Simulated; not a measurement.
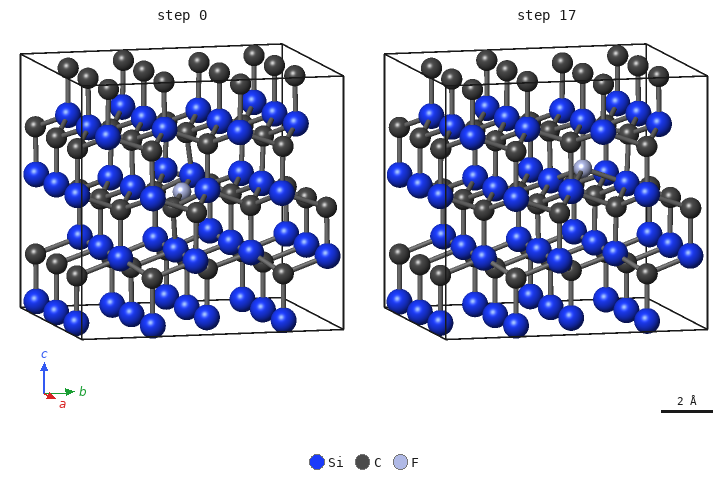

The structure of a defect cell of composition Si$_{48}$C$_{48}$F (cell charge −1) before (left) and after (right) a relaxation, at one scale.

A ball-and-stick model of the cell of the calculation (origin shifted), seen slightly off an axis.

Level of theory: DFT, PBEsol, PAW, plane waves. (plane-wave cutoff 420 eV; k-point mesh 1 × 1 × 1; mesh shifted by (0.25, 0.25, 0.25); no spin polarisation; atoms relaxed in a fixed cell; force threshold 0.03 eV/Å; at most 80 steps)

**Describe what moved and what it gained.**

After 17 geometry steps the energy has fallen by 7.914 eV per cell of the calculation. Largest force component: 12 eV/Å at the start, 0.0059 eV/Å at the end. The largest move is that of the F atom, 1.81 Å roughly along [1 1 1]. Largest moves by element: F 1.81 Å, Si 0.49 Å, C 0.41 Å. The lattice vectors keep their values. Among the contacts that change: F–Si 3.243 → 1.877 Å, F–Si 3.153 → 1.902 Å, C–Si 2.817 → 1.941 Å, C–F 1.440 → 2.286 Å. New bonds form: C–Si (2.82 → 1.94 Å), F–Si (2.41 → 1.90 Å), F–Si (3.15 → 1.90 Å), F–Si (3.24 → 1.88 Å). Bonds break: C–F (1.44 → 2.29 Å). Among the angles between lasting bonds that change: C–Si–F 90.1° → 179.1°, C–Si–F 97.9° → 72.8°, C–Si–F 96.0° → 72.0°.

Limits of the set-up: the cell is charged, on a uniform background, and energies carry no finite-size correction.

Timing: the PBEsol relaxation behind this (97 atoms in its input) took 25 s of wall time on one NVIDIA GB300 GPU, with 8 threads of Arm Neoverse V2. The command was `dft run in.yaml --threads 8 --pin off --max-ram 118750MiB --runs-dir r --events-out ev --progress --plain --backend cuda --devices 0,`. The host was shared with other jobs. The program was a development build.
